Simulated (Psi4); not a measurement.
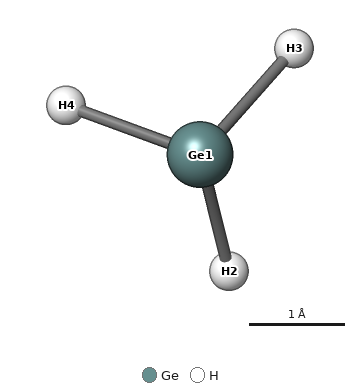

*The structure (ball-and-stick view, seen on its broad side; atoms are numbered from 1 in the order of the input). Sticks mark near contacts.*

Bond lengths as drawn: Ge–H 1.75 to 1.76 Å.

## GeH3 (charge −1): property calculation

System: GeH3, charge −1.
Method: HF/def2-TZVPD, RHF (Psi4 1.11).

The geometry comes from this level: GFN2-xTB.

**What the program printed**
```
Psi4 1.11 release

   => Loading Basis Set <=

    Name: DEF2-TZVPD
    Role: ORBITAL
    Keyword: BASIS

         ---------------------------------------------------------
                                   SCF
                              RHF Reference
                        1 Threads,   1525 MiB Core
         ---------------------------------------------------------

  ==> Geometry <==

    Molecular point group: c1
    Full point group: C1

    Geometry (in Angstrom), charge = -1, multiplicity = 1:

       Center              X                  Y                   Z               Mass
    ------------   -----------------  -----------------  -----------------  -----------------
         GE          -0.000393989392     0.000304005777     0.040237607407    73.921177761000
         H            1.429076010608    -0.036955994223    -0.972202392593     1.007825032230
         H           -0.670333989392     1.243974005777    -0.999492392593     1.007825032230
         H           -0.729843989392    -1.229315994223    -0.979622392593     1.007825032230

  Running in c1 symmetry.

  Rotational constants: A =      2.76764  B =      2.75096  C =      2.74666 [cm^-1]
  Rotational constants: A =  82971.82956  B =  82471.74450  C =  82342.76519 [MHz]
  Nuclear repulsion =   29.605011999962702

  Charge       = -1
  Multiplicity = 1
  Electrons    = 36
  Nalpha       = 18
  Nbeta        = 18

  ==> Algorithm <==

  SCF Algorithm Type is PK.
  DIIS enabled.
  MOM disabled.
  Fractional occupation disabled.
  Guess Type is SAD.
  Energy threshold   = 1.00e-06
  Density threshold  = 1.00e-06
  Integral threshold = 1.00e-12

  ==> Primary Basis <==

  Basis Set: DEF2-TZVPD
    Blend: DEF2-TZVPD
    Number of shells: 33
    Number of basis functions: 81
    Number of Cartesian functions: 89
    Spherical Harmonics?: true
    Max angular momentum: 3

  ==> Integral Setup <==

  Using in-core PK algorithm.
   Calculation information:
      Number of atoms:                   4
      Number of AO shells:              33
      Number of primitives:             61
      Number of atomic orbitals:        89
      Number of basis functions:        81

      Integral cutoff                 1.00e-12
      Number of threads:                 1

  Performing in-core PK
  Using 11032362 doubles for integral storage.
  We computed 157614 shell quartets total.
  Whereas there are 157641 unique shell quartets.

  ==> DiskJK: Disk-Based J/K Matrices <==

    J tasked:                  Yes
    K tasked:                  Yes
    wK tasked:                  No
    Memory [MiB]:             1144
    Schwarz Cutoff:          1E-12

  Minimum eigenvalue in the overlap matrix is 1.3429600796E-03.
  Reciprocal condition number of the overlap matrix is 2.2990346966E-04.
    Using symmetric orthogonalization.

  ==> Pre-Iterations <==

  SCF Guess: Superposition of Atomic Densities via on-the-fly atomic UHF (no occupation information).

   -------------------------
    Irrep   Nso     Nmo
   -------------------------
     A         81      81
   -------------------------
    Total      81      81
   -------------------------

  ==> Iterations <==

                        Total Energy        Delta E     RMS |[F,P]|

   @RHF iter SAD: -2072.54600995717374   -2.07255e+03   0.00000e+00
   @RHF iter   1: -2075.32720495728427   -2.78120e+00   3.59690e-02 ADIIS/DIIS
   @RHF iter   2: -2075.75931371483694   -4.32109e-01   3.72334e-02 ADIIS/DIIS
   @RHF iter   3: -2077.05921126569319   -1.29990e+00   2.40857e-03 ADIIS/DIIS
   @RHF iter   4: -2077.06819231527516   -8.98105e-03   5.34043e-04 ADIIS/DIIS
   @RHF iter   5: -2077.06934425730833   -1.15194e-03   8.68781e-05 DIIS
   @RHF iter   6: -2077.06945803393683   -1.13777e-04   2.33283e-05 DIIS
   @RHF iter   7: -2077.06946582091450   -7.78698e-06   3.08774e-06 DIIS
   @RHF iter   8: -2077.06946596019134   -1.39277e-07   6.04066e-07 DIIS
  Energy and wave function converged.

  ==> Post-Iterations <==

    Orbital Energies [Eh]
    ---------------------

    Doubly Occupied:

       1A   -404.990406     2A    -51.896596     3A    -45.983860
       4A    -45.983860     5A    -45.983197     6A     -6.937380
       7A     -4.911761     8A     -4.911754     9A     -4.908836
      10A     -1.385797    11A     -1.385793    12A     -1.382226
      13A     -1.382205    14A     -1.379901    15A     -0.433980
      16A     -0.186779    17A     -0.186198    18A     -0.094857

    Virtual:

      19A      0.229788    20A      0.277583    21A      0.277622
      22A      0.313320    23A      0.313333    24A      0.313522
      25A      0.361753    26A      0.361948    27A      0.394647
      28A      0.422321    29A      0.422795    30A      0.451128
      31A      0.492547    32A      0.492841    33A      0.500688
      34A      0.516367    35A      0.516741    36A      0.518149
      37A      0.650777    38A      0.652715    39A      0.652798
      40A      0.784987    41A      0.785375    42A      0.832955
      43A      0.880292    44A      0.881605    45A      0.893904
      46A      0.945808    47A      0.946410    48A      1.112794
      49A      1.432360    50A      1.432563    51A      1.463233
      52A      1.489079    53A      1.499921    54A      1.511745
      55A      1.512535    56A      1.535916    57A      1.536491
      58A      1.593118    59A      1.657159    60A      1.659124
      61A      2.157359    62A      2.159805    63A      2.186088
      64A      2.326975    65A      2.369278    66A      2.373565
      67A      2.612381    68A      2.797749    69A      2.802083
      70A      3.211701    71A      3.242459    72A      3.242545
      73A      3.331272    74A      3.331506    75A      3.344686
      76A      3.520252    77A      3.520485    78A      4.765323
      79A      4.940894    80A      4.941763    81A      6.092308

    Final Occupation by Irrep:
              A
    DOCC [    18 ]
    NA   [    18 ]
    NB   [    18 ]

  @RHF Final Energy: -2077.06946596019134

   => Energetics <=

    Nuclear Repulsion Energy =             29.6050119999627022
    One-Electron Energy =               -2964.6984156073726808
    Two-Electron Energy =                 858.0239376472183039
    Total Energy =                      -2077.0694659601917920

Computation Completed

Properties will be evaluated at   0.000000,   0.000000,   0.000000 [a0]

Properties computed using the SCF density matrix

 Multipole Moments:

 ------------------------------------------------------------------------------------
     Multipole            Electronic (a.u.)      Nuclear  (a.u.)        Total (a.u.)
 ------------------------------------------------------------------------------------

 L = 1.  Multiply by 2.5417464519 to convert [e a0] to [Debye]
 Dipole X            :         -0.0355676            0.0307843           -0.0047833
 Dipole Y            :          0.0312583           -0.0237535            0.0075048
 Dipole Z            :          3.9028494           -3.1439633            0.7588860
 Magnitude           :                                                    0.7589382

 ------------------------------------------------------------------------------------

	total time  =          1 seconds =       0.02 minutes

Properties will be evaluated at   0.000000,   0.000000,   0.000000 [a0]
OEProp: No title given, name of density matrix used for the following properties is 'SCF density'

 Multipole Moments:

 ------------------------------------------------------------------------------------
     Multipole            Electronic (a.u.)      Nuclear  (a.u.)        Total (a.u.)
 ------------------------------------------------------------------------------------

 L = 1.  Multiply by 2.5417464519 to convert [e a0] to [Debye]
 Dipole X            :         -0.0355676            0.0307843           -0.0047833
 Dipole Y            :          0.0312583           -0.0237535            0.0075048
 Dipole Z            :          3.9028494           -3.1439633            0.7588860
 Magnitude           :                                                    0.7589382

 L = 2.  Multiply by 1.3450342976 to convert [e a0^2] to [Debye ang]
 Quadrupole XX       :        -32.2285674           10.7999111          -21.4286563
 Quadrupole XY       :         -0.0465664            0.0375464           -0.0090200
 Quadrupole XZ       :          0.0332859           -0.0174739            0.0158121
 Quadrupole YY       :        -32.3857254           10.9276649          -21.4580605
 Quadrupole YZ       :         -0.0095029           -0.0098452           -0.0193481
 Quadrupole ZZ       :        -34.1236829           10.5547558          -23.5689271
 Traceless XX        :          0.6840912            0.0391338            0.7232250
 Traceless YY        :          0.5269332            0.1668877            0.6938208
 Traceless ZZ        :         -1.2110243           -0.2060215           -1.4170458

 ------------------------------------------------------------------------------------
  Mulliken Charges: (a.u.)
   Center  Symbol    Alpha    Beta     Spin     Total
       1    GE    16.40857 16.40857  0.00000 -0.81713
       2     H     0.53032  0.53032  0.00000 -0.06063
       3     H     0.53047  0.53047  0.00000 -0.06093
       4     H     0.53065  0.53065  0.00000 -0.06131

   Total alpha = 18.00000, Total beta = 18.00000, Total charge = -1.00000

  Lowdin Charges: (a.u.)
   Center  Symbol    Alpha    Beta     Spin     Total
       1    GE    15.98228 15.98228  0.00000  0.03545
       2     H     0.67285  0.67285  0.00000 -0.34570
       3     H     0.67259  0.67259  0.00000 -0.34517
       4     H     0.67228  0.67228  0.00000 -0.34457

  Total alpha = 18.00000, Total beta = 18.00000, Total charge = -1.00000

    Psi4 run time: 0:00:01.31
```

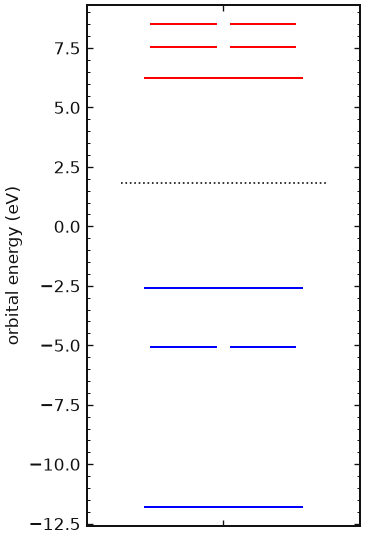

*Orbital energies near the frontier; the dotted line parts filled from empty levels, and levels within 0.02 eV of each other stand side by side.*

Highest filled −2.58 eV, lowest empty 6.25 eV, 8.83 eV apart.

This output came from the following input.

**Input file (job.in)**
```
memory 1600 MB

molecule mol {
  -1 1
  Ge    -0.007520     0.005800     0.768010
  H      1.421950    -0.031460    -0.244430
  H     -0.677460     1.249470    -0.271720
  H     -0.736970    -1.223820    -0.251850
  symmetry c1
}

set basis def2-TZVPD
set reference rhf
set puream true
set scf_type pk

result, w = energy('scf', return_wfn=True)
oeprop(w, 'DIPOLE', 'QUADRUPOLE', 'MULLIKEN_CHARGES', 'LOWDIN_CHARGES')
```

Run as:
```bash
psi4 -n 1 job.in job.out
```

**Key numbers**

```csv
quantity,value
outcome,converged
total energy,−2077.069466 hartree
basis functions,81
HOMO,−2.58 eV
LUMO,6.25 eV
hardware,"1 thread of Intel Xeon (Sapphire Rapids), 16 GiB of memory available, shared host"
wall time,2.1 s
peak memory,0.3 GiB
```
